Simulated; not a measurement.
# Single-point calculation of Cr2Pd

Cr2Pd (Fm-3m, 3 atoms in the cell), computed with DFT PBE, scalar-relativistic, plane waves, PAW, spin-polarised.

The structure was made by swapping elements on the sites of another compound; it need not be a known phase. It belongs to a series of runs on one base structure; here: fluorite type (Fm-3m, No. 225). Figures and captions count atoms from 1; the log counts them from 0 in places.

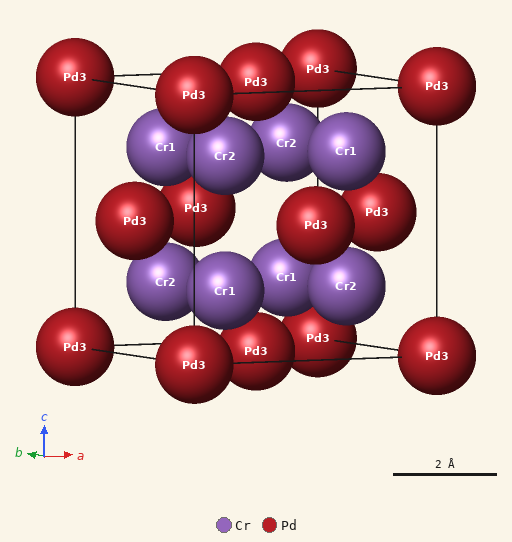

Figure 1. The structure (spheres-only view of the cell 4 times as large as that of the calculation, set on its symmetry axes, seen at an oblique angle; atoms are numbered from 1 in the order of the input).

## Results in brief

```json
{"quantity": "outcome", "value": "converged"}
{"quantity": "space group (tolerance 0.01 Å)", "value": "Fm-3m (225)"}
{"quantity": "electrons treated", "value": "46"}
{"quantity": "free energy", "value": "−13723.1131 eV"}
{"quantity": "Fermi energy", "value": "20.957 eV"}
{"quantity": "gap on the k-point mesh", "value": "none (metallic)"}
{"quantity": "net moment of the cell", "value": "0.00 μB"}
{"quantity": "integrated absolute moment", "value": "0.00 μB"}
{"quantity": "pressure", "value": "68.02 GPa"}
{"quantity": "largest force (length of the vector)", "value": "under 0.001 eV/Å"}
{"quantity": "hardware", "value": "1 thread of Arm Neoverse V1, 24 GiB of memory available, shared host"}
{"quantity": "wall time", "value": "6.9 s"}
{"quantity": "peak memory", "value": "0.3 GiB"}
```

## Remarks

The program warns: some starting moments were not kept. The cell is under a pressure of 68 GPa at this level, so it is not at its equilibrium volume.

## Input file
```yaml
crystal:
  lattice:
    - [0.0, 2.6424109991, 2.6424109991]
    - [2.6424109991, 0.0, 2.6424109991]
    - [2.6424109991, 2.6424109991, 0.0]
  atoms:
    - { symbol: Cr, position: [0.25, 0.25, 0.25], spin: 3.0 }
    - { symbol: Cr, position: [0.75, 0.75, 0.75], spin: 3.0 }
    - { symbol: Pd, position: [0.0, 0.0, 0.0] }
basis:
  ecutwfc: 420
kpoints:
  mp_grid: { grid: [6, 6, 6] }
hamiltonian:
  xc: pbe
scf:
  occupations: { method: gaussian, width: 0.1 }
  lower_state_search: "off"
output:
  forces: true
  stress: true
  eigenvalues: true
  populations: true
magnetization:
  spin_polarized: true
```

Command:
```bash
dft run input.yaml --threads 1 --pin off --max-ram 2560MiB --backend cpu --events-out ev --progress --plain --runs-dir out
```

## What the program printed
```
Engine: dft, aarch64-unknown-linux-gnu
Pseudopotentials: kind: paw
Pseudopotential: Cr, paw, valence charge 14, recommended cutoff 420 eV (normal), Cr.paw
Pseudopotential: Pd, paw, valence charge 18, recommended cutoff 420 eV (normal), Pd.paw
Functional definition: PBE
  parameter kappa = 0.804
  parameter beta = 0.06672455060314922
  exchange = pbe_x(kappa = kappa, mu = beta*pi^2/3)
  correlation = pbe_c(beta = beta)
Crystal: 3 atoms, lattice volume = 36.900 Å³
Basis set: ecut = 420 eV, 725 PW (Γ), exchange–correlation on 50×50×50 points (8 copies of the dense FFT grid, shifted against one another)
Bands: 32, of which v1, the nominal top of the filled ones, is band 23 counted from 1 (22 counted from 0)
Symmetry: 48 space group operations
Space group: Fm-3m (ITA 225), of the structure as read, at distance tolerance 3.3e-5 Å
Magnetic group: BNS 225.116 (UNI 1618), of the structure as read, at distance tolerance 3.3e-5 Å
k-points: 16 of 216
Non-local potential: Cr, projectors of the file, l = 0: 3, l = 1: 2, l = 2: 3, l = 3: 1
Non-local potential: Pd, projectors of the file, l = 0: 2, l = 1: 2, l = 2: 2, l = 3: 1
PAW form: soft (Blöchl's): semilocal exchange-correlation on the pseudo side does not see the compensation charge
PAW one-centre angular grid: Cr, 590 points (default); XC on 64 Gauss nodes
PAW one-centre angular grid: Pd, 590 points (default); XC on 64 Gauss nodes
Initial density: superposition of atomic densities (chi_scale 0.1, normalization cell)
Starting moments: Σ|m| = 6 μB on 2 of 3 sites
Initial wavefunctions: pseudopotential atomic-orbital guess
Functional: x = pbe(κ = 0.804, μ = 0.2195149727645171), c = pbe(β = 0.06672455060314922)
SCF iter   1: F=—  HF=-13725.714390 eV  |F-HF|=—  |Δ(HF+E_count)|=         —  Δρ=1.22e-1 (↑1.22e-1 ↓1.02e-1)  dr2=1.49e1  dr2_m=1.14e0  M=3.995 μB ∫|m|=4.072 μB  β_m=0.30  ethr=3.10e-3  ⟨swp⟩=5.3  Hψ=3686  notcnv=0
preconditioner: auto → Kerker (q_TF=auto, 2.830 Å⁻¹)  [metal: Δε(μ)=0.028 eV  Ē_g=7.634 eV  σ=0.100 eV  W_gap=0.16  n_scr=14 (ndim 8)  ℏωp=28.7 eV  f_vac=0.000  D(μ)=3.71/eV (n_scr^D=58)]
spin=Collinear: Kerker preconditioning applied to the charge; magnetization (m = ρ↑ − ρ↓) channel mixes plain (no charge-response kernel on spin).
SCF iter   2: F=—  HF=-13723.416159 eV  |F-HF|=—  |Δ(HF+E_count)|=    2.30e0  Δρ=8.30e-2 (↑8.30e-2 ↓5.14e-2)  dr2=3.16e0  dr2_m=7.98e-1  M=4.369 μB ∫|m|=4.396 μB  β_m=0.30  ethr=3.10e-3  ⟨swp⟩=2.1  Hψ=2138  notcnv=0  defer=61
SCF iter   3: F=—  HF=-13722.725702 eV  |F-HF|=—  |Δ(HF+E_count)|=   6.90e-1  Δρ=4.79e-2 (↑4.79e-2 ↓3.66e-2)  dr2=3.84e-1  dr2_m=4.86e-1  M=4.579 μB ∫|m|=4.599 μB  β_m=0.30  ethr=3.10e-3  ⟨swp⟩=2.0  Hψ=1611  notcnv=0  defer=61
SCF iter   4: F=—  HF=-13722.732749 eV  |F-HF|=—  |Δ(HF+E_count)|=   7.05e-3  Δρ=3.10e-2 (↑3.10e-2 ↓2.98e-2)  dr2=6.11e-2  dr2_m=2.77e-1  M=4.473 μB ∫|m|=4.490 μB  β_m=0.30  ethr=8.36e-4  ⟨swp⟩=2.1  Hψ=1515  notcnv=0  defer=61
Mixer restart at iter 4: flushing history
spin-set hold released at iteration 4 (the charge has settled, or the pull on large starting moments outlasts its swing): the magnetisation degrees of freedom join the quasi-Newton model from the next iteration; the mixer history was flushed
SCF iter   5: F=—  HF=-13722.781098 eV  |F-HF|=—  |Δ(HF+E_count)|=   4.83e-2  Δρ=2.64e-2 (↑2.64e-2 ↓2.49e-2)  dr2=3.98e-2  dr2_m=2.03e-1  M=4.345 μB ∫|m|=4.362 μB  β_m=0.46  ethr=1.33e-4  ⟨swp⟩=2.0  Hψ=1246  notcnv=0  defer=61
SCF iter   6: F=—  HF=-13722.885224 eV  |F-HF|=—  |Δ(HF+E_count)|=   1.04e-1  Δρ=1.34e-2 (↑1.10e-2 ↓1.34e-2)  dr2=3.93e-3  dr2_m=4.84e-2  M=3.838 μB ∫|m|=3.852 μB  β_m=0.68  ethr=8.66e-5  ⟨swp⟩=2.1  Hψ=1625  notcnv=0  defer=61
SCF iter   7: F=—  HF=-13722.933269 eV  |F-HF|=—  |Δ(HF+E_count)|=   4.80e-2  Δρ=1.51e-2 (↑1.51e-2 ↓1.08e-2)  dr2=1.78e-2  dr2_m=5.40e-2  M=3.081 μB ∫|m|=3.099 μB  β_m=0.68  ethr=8.53e-6  ⟨swp⟩=2.2  Hψ=2047  notcnv=0  defer=61
SCF iter   8: F=—  HF=-13722.962617 eV  |F-HF|=—  |Δ(HF+E_count)|=   2.93e-2  Δρ=1.17e-2 (↑1.17e-2 ↓1.09e-2)  dr2=3.44e-3  dr2_m=4.15e-2  M=2.587 μB ∫|m|=2.610 μB  β_m=0.69  ethr=8.53e-6  ⟨swp⟩=2.6  Hψ=1988  notcnv=0  defer=61
SCF iter   9: F=—  HF=-13722.998297 eV  |F-HF|=—  |Δ(HF+E_count)|=   3.57e-2  Δρ=1.05e-2 (↑1.05e-2 ↓7.37e-3)  dr2=1.73e-2  dr2_m=2.35e-2  M=1.936 μB ∫|m|=1.958 μB  β_m=0.82  ethr=7.49e-6  ⟨swp⟩=2.4  Hψ=1711  notcnv=0  defer=61
SCF iter  10: F=—  HF=-13723.039094 eV  |F-HF|=—  |Δ(HF+E_count)|=   4.08e-2  Δρ=1.17e-2 (↑1.17e-2 ↓1.15e-2)  dr2=1.84e-4  dr2_m=4.55e-2  M=1.032 μB ∫|m|=1.052 μB  β_m=0.05  ethr=7.49e-6  ⟨swp⟩=2.3  Hψ=1976  notcnv=0  defer=61
SCF iter  11: F=—  HF=-13723.065479 eV  |F-HF|=—  |Δ(HF+E_count)|=   2.64e-2  Δρ=1.31e-2 (↑1.31e-2 ↓1.31e-2)  dr2=6.89e-4  dr2_m=5.73e-2  M=0.592 μB ∫|m|=0.632 μB  β_m=0.89  ethr=4.00e-7  ⟨swp⟩=2.9  Hψ=1886  notcnv=0  defer=61
SCF iter  12: F=—  HF=-13723.110647 eV  |F-HF|=—  |Δ(HF+E_count)|=   4.52e-2  Δρ=5.43e-3 (↑1.58e-3 ↓5.43e-3)  dr2=8.37e-3  dr2_m=2.76e-3  M=0.090 μB ∫|m|=0.124 μB  β_m=0.11  ethr=4.00e-7  ⟨swp⟩=3.7  Hψ=2269  notcnv=0  defer=61
SCF iter  13: F=—  HF=-13723.109806 eV  |F-HF|=—  |Δ(HF+E_count)|=   8.41e-4  Δρ=1.01e-2 (↑1.01e-2 ↓5.15e-3)  dr2=2.44e-2  dr2_m=1.41e-2  M=-0.120 μB ∫|m|=0.127 μB  β_m=0.04  ethr=4.00e-7  ⟨swp⟩=3.0  Hψ=2158  notcnv=0  defer=62  recentre
SCF iter  14: F=—  HF=-13723.109626 eV  |F-HF|=—  |Δ(HF+E_count)|=   1.80e-4  Δρ=9.18e-3 (↑9.18e-3 ↓4.90e-3)  dr2=1.89e-2  dr2_m=1.22e-2  M=-0.110 μB ∫|m|=0.118 μB  β_m=0.08  ethr=4.00e-7  ⟨swp⟩=2.3  Hψ=1696  notcnv=0  defer=62
SCF iter  15: F=—  HF=-13723.069824 eV  |F-HF|=—  |Δ(HF+E_count)|=   3.98e-2  Δρ=1.63e-2 (↑1.63e-2 ↓1.14e-2)  dr2=1.22e-2  dr2_m=6.15e-2  M=-0.546 μB ∫|m|=0.572 μB  β_m=0.27  ethr=4.00e-7  ⟨swp⟩=3.5  Hψ=2133  notcnv=0  defer=62  recentre
SCF iter  16: F=—  HF=-13723.106864 eV  |F-HF|=—  |Δ(HF+E_count)|=   3.70e-2  Δρ=6.89e-3 (↑6.89e-3 ↓4.90e-3)  dr2=2.60e-3  dr2_m=1.13e-2  M=0.143 μB ∫|m|=0.170 μB  β_m=0.64  ethr=4.00e-7  ⟨swp⟩=4.1  Hψ=2445  notcnv=0  defer=59
SCF iter  17: F=—  HF=-13723.111605 eV  |F-HF|=—  |Δ(HF+E_count)|=   4.74e-3  Δρ=3.45e-3 (↑3.36e-3 ↓3.45e-3)  dr2=1.38e-4  dr2_m=3.84e-3  M=-0.058 μB ∫|m|=0.067 μB  β_m=0.81  ethr=4.00e-7  ⟨swp⟩=2.7  Hψ=2124  notcnv=0  defer=59
SCF iter  18: F=—  HF=-13723.112659 eV  |F-HF|=—  |Δ(HF+E_count)|=   1.05e-3  Δρ=2.25e-3 (↑2.25e-3 ↓1.82e-3)  dr2=2.16e-4  dr2_m=1.35e-3  M=0.051 μB ∫|m|=0.062 μB  β_m=0.88  ethr=2.99e-7  ⟨swp⟩=3.0  Hψ=1800  notcnv=0  defer=59
SCF iter  19: F=—  HF=-13723.113119 eV  |F-HF|=—  |Δ(HF+E_count)|=   4.61e-4  Δρ=1.53e-3 (↑1.53e-3 ↓1.37e-3)  dr2=4.22e-5  dr2_m=6.96e-4  M=0.036 μB ∫|m|=0.044 μB  β_m=0.91  ethr=2.99e-7  ⟨swp⟩=2.0  Hψ=1473  notcnv=0  defer=59
SCF iter  20: F=—  HF=-13723.113524 eV  |F-HF|=—  |Δ(HF+E_count)|=   4.05e-4  Δρ=5.80e-4 (↑5.80e-4 ↓5.46e-4)  dr2=3.10e-6  dr2_m=1.05e-4  M=0.014 μB ∫|m|=0.017 μB  β_m=0.93  ethr=9.16e-8  ⟨swp⟩=2.5  Hψ=1696  notcnv=0  defer=59
SCF iter  21: F=—  HF=-13723.113587 eV  |F-HF|=—  |Δ(HF+E_count)|=   6.30e-5  Δρ=1.35e-4 (↑1.35e-4 ↓1.35e-4)  dr2=2.09e-7  dr2_m=6.08e-6  M=0.003 μB ∫|m|=0.004 μB  β_m=0.96  ethr=6.75e-9  ⟨swp⟩=3.0  Hψ=1836  notcnv=0  defer=59
SCF iter  22: F=—  HF=-13723.113116 eV  |F-HF|=—  |Δ(HF+E_count)|=   4.72e-4  Δρ=3.02e-5 (↑1.53e-5 ↓3.02e-5)  dr2=1.41e-7  dr2_m=1.60e-7  M=0.000 μB ∫|m|=0.001 μB  β_m=0.98  ethr=2.17e-10  ⟨swp⟩=11.2  Hψ=4469  notcnv=0
iter 23 did not close the SCF: its close was put off for a magnetic moment that had not settled (scf_convergence_deferred on its scf_iter line)
SCF iter  23: F=-13723.113116 eV  HF=-13723.113116 eV  |F-HF|=7.95e-10  |Δ(HF+E_count)|=   5.92e-8  Δρ=2.04e-6 (↑2.04e-6 ↓1.75e-6)  dr2=3.08e-9  dr2_m=2.90e-10  M=0.000 μB ∫|m|=0.000 μB  β_m=0.99  ethr=2.17e-10  ⟨swp⟩=3.8  Hψ=2765  notcnv=0
SCF iter  24: F=-13723.113116 eV  HF=-13723.113116 eV  |F-HF|=1.04e-10  |Δ(HF+E_count)|=   1.19e-9  Δρ=7.65e-7 (↑7.23e-7 ↓7.65e-7)  dr2=7.76e-10  dr2_m=8.28e-12  M=0.000 μB ∫|m|=0.000 μB  ethr=6.69e-12  ⟨swp⟩=1.0  Hψ=2460  notcnv=0
WARN: the starting moments were not kept: the SCF closed with an absolute magnetisation of 3.6e-6 μB, where they sum to 6 μB in size (2 sites). That is at most 0.1 of that sum. Measured as dr2_m measures the in/out step, that magnetisation stands 1.4e-12 eV from none, at or under the dr2_threshold of 1.0e-7 eV: it is no larger than a step whose dr2_m would equal this threshold. The system may hold no moment; this SCF shows only that its start led to no more than that. To try another start: raise the starting moments (crystal.atoms[].spin, magnetization.per_species, magnetization.initial_magnetization, or on a non-collinear deck that types none of these the spinor_matrix: blocks that start its atoms; where the total moment is fixed, keep their sum and leave initial_magnetization as it is; typed ones take the place of any that the run laid by itself, positive ones on a crystal's lanthanoids without a Hubbard term where scf.initial_density.shell_occupations: [] is typed) or, if the notice of its spin-set hold's release reads "site moments contracting" or "site moments show no strong build", lengthen the hold (scf.mixing.spin_hold: { on: { confirm: 4 } }). Each may lead to a state that holds a moment. A second SCF, from the converged charge density, with the starting moments and any scf.initial_density.shell_occupations laid on it anew, would have followed, and was not run: the deck does not ask for one (magnetization.retry_lost_moments is false, the default). To let it run, set magnetization.retry_lost_moments: true and run the deck again, where that key's refused combinations let it; where memory then withholds it, that run's warning says so.
SCF 1 converged in 24 iterations: F = -13723.113116 eV  dr2 = 7.76e-10
  greatest PAW one-centre occupation: 1.000 electrons in one spin orbital (limit 2), on the Cr atom at site 1 (counted from 0), in its partial waves of l = 0
```

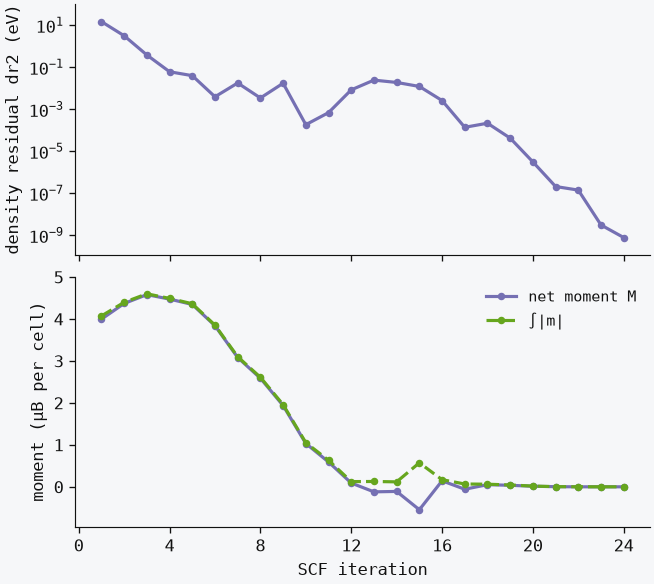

Figure 2. Convergence of the self-consistent field: density residual dr2 and magnetic moment against the SCF iteration. The residual falls unevenly and jumps up by a factor of two or more 5 times on the way down. The net moment goes from 4.0 to 0.0 μB per cell, with excursions between −0.5 and 4.6 on the way, and ∫|m| falls to zero.

```
SCF converged after 24 iterations
Magnetization: 0.0000 μB (23.0000 up, 23.0000 down)
Absolute magnetization: 0.0000 μB (∫|ρ↑−ρ↓|, with the PAW one-centre terms)
Spin contamination: 0.0000 ħ² per cell (⟨S²⟩ above its minimum at these occupations)
Per-site moments (μB) at R_I (Å): [(-2.5049875429291395e-7, 0.943962959139758), (-2.5049875480775847e-7, 0.943962959139758), (-5.582823105536347e-7, 0.943962959139758)]
Free energy (F): -13723.113116 eV
Harris-Foulkes:  -13723.113116 eV  (|F-HF|=1.04e-10)
Internal energy: -13723.101533 eV  (E = F + TS)
E sigma→0 (E₀):  -13723.107324 eV
Entropy (-TS):   -0.011582 eV (-3.861 meV/atom)
Fermi energy:    20.956522 eV
--- Per-component energies (eV) ---
  E_band       = -411.512312
  E_kinetic    = 1219.584857
  E_local      = -4517.121421  (includes V_loc(G=0)·N_el)
  E_nonlocal   = 378.471655
  E_hartree    = 1949.914706
  E_xc         = -453.865739
  E_vxc        = -575.966497  (∫ρ·V_xc dr)
  E_paw        = -6144.557931  (= ΣΔE_a)
  E_vpaw       = -816.310833  (= ΣTr[D̂ρ^β])
  E_aug_tail   = 0.000881  (compensation charges beyond the density's cutoff)
  E_ewald      = -6155.528540
  E_smearing   = -0.011582  (= −TS)
  E_closure    = 0.000000  (closes the sum)
  Σ components = -13723.113116   (vs F -13723.113116, Δ=0.00e0)
--- Forces (eV/Å), atoms counted from 1 ---
  atom   1  Cr     0.00000000     0.00000000     0.00000000
  atom   2  Cr     0.00000000     0.00000000     0.00000000
  atom   3  Pd    -0.00000000     0.00000000    -0.00000000
  max |Σ_I F_I| component: 8.67e-18 eV/Å
--- Stress (GPa, compression-positive) ---
       68.022477      -0.000000       0.000000
       -0.000000      68.022477       0.000000
        0.000000       0.000000      68.022477
  P = ⅓ Tr σ = 68.0225 GPa (680.225 kbar)
--- Band table (eV; the first three rows and the last of 32) ---
  k-point 0 ↑: bands = ["-65.8227", "-50.6979", "-50.5768", "-31.6093", "-31.6093", "-31.6093", "-22.2140", "-22.2140", "-22.2140", "-21.8944", "-21.8944", "-21.8944", "12.7052", "14.4317", "14.4317", "15.1710", "15.1710", "15.1710", "18.3825", "18.3825", "18.3825", "20.8498", "20.8498", "22.5305", "22.5305", "22.5305", "23.1244", "23.1244", "32.1173", "32.4986", "32.4986", "32.4986"]
  k-point 1 ↑: bands = ["-65.8223", "-50.6913", "-50.5853", "-31.6115", "-31.6115", "-31.6077", "-22.1916", "-22.1916", "-22.1820", "-21.9305", "-21.9143", "-21.9143", "13.2255", "14.5644", "14.5644", "15.0763", "15.1182", "15.1182", "18.3788", "18.6495", "18.6495", "20.8118", "20.8118", "21.9785", "22.1971", "22.1971", "22.9962", "22.9962", "29.0074", "31.6706", "31.6706", "31.9384"]
  k-point 2 ↑: bands = ["-65.8213", "-50.6714", "-50.6089", "-31.6159", "-31.6159", "-31.6042", "-22.1328", "-22.1328", "-22.1165", "-22.0040", "-21.9681", "-21.9681", "14.2630", "14.8260", "14.8260", "15.0654", "15.0654", "15.3744", "17.9333", "19.2426", "19.2426", "20.7048", "20.7048", "21.2672", "21.5985", "21.5985", "22.5856", "22.5856", "25.2755", "30.9283", "30.9283", "31.8121"]
  k-point 15 ↓: bands = ["-65.8202", "-50.6540", "-50.6305", "-31.6292", "-31.6177", "-31.5953", "-22.2723", "-22.1997", "-22.1128", "-21.9690", "-21.8873", "-21.8677", "14.2396", "14.3141", "14.6825", "15.1251", "15.8304", "17.4433", "18.1461", "19.1531", "19.9055", "20.4723", "20.7853", "21.5793", "21.6286", "22.1593", "22.3198", "23.1292", "23.1806", "24.6821", "24.8754", "32.9304"]
--- Löwdin populations: 3 sites ---
  site symbol       q [e]    m [muB]
     0     Cr     14.3080     0.0000
     1     Cr     14.3080     0.0000
     2     Pd     16.9443    -0.0000
  spilling = 0.009558 (of n_electrons = 46.000000)
```

## File populations.tsv
```
# site	symbol	l	j	q_up	q_dn
# orbitals = lowdin
# n_electrons = 46.000000
# spilling = 0.009558
0	Cr	0_3S	-	0.994581	0.994581
0	Cr	0_4S	-	0.475478	0.475477
0	Cr	1_3P	-	2.996876	2.996876
0	Cr	2_3D	-	2.687082	2.687082
1	Cr	0_3S	-	0.994581	0.994581
1	Cr	0_4S	-	0.475478	0.475477
1	Cr	1_3P	-	2.996876	2.996876
1	Cr	2_3D	-	2.687082	2.687082
2	Pd	0_4S	-	0.996207	0.996207
2	Pd	1_4P	-	2.995246	2.995246
2	Pd	2_4D	-	4.480684	4.480684
```
